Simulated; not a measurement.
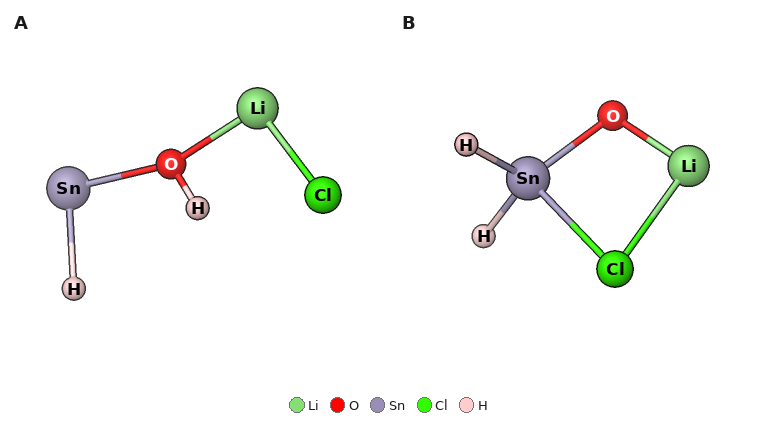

2 stationary structures of one formula. Geometries: PBE0-D4/def2-TZVP. Electronic energies: B3LYP-D4/def2-TZVPP, without zero-point energy. No frequency run is at hand to confirm each as a minimum.

Rank them by energy, lowest first.

A is lowest; B lies 62.1 kJ/mol above it (Cs).

Of two timed runs behind this (B3LYP-D4/def2-TZVPP; inputs of 6 atoms), the shorter needed 2.6 s of wall time and the longer 2.9 s, on 2 threads of Arm Neoverse V1. The hosts were shared with other jobs. The program was a development build.
